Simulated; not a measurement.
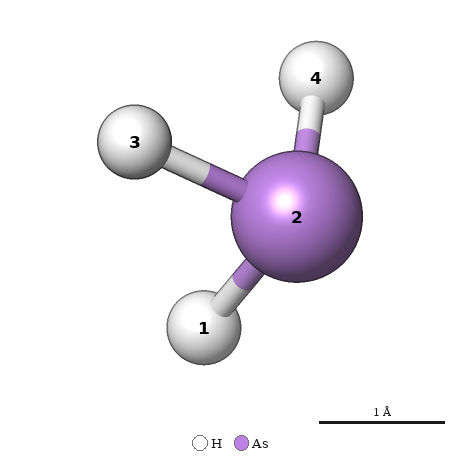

Computed geometry: PBE0-D4/def2-TZVP optimisation.

Which atoms are bonded, and how long are the bonds?

| bond | length (Å) |
| --- | --- |
| H1–As2 | 1.522 |
| As2–H3 | 1.522 |
| As2–H4 | 1.522 |

The PBE0-D4/def2-TZVP relaxation behind this (4 atoms in its input) took 4.2 s (wall time) on 4 threads (processor not recorded). The program was a development build.
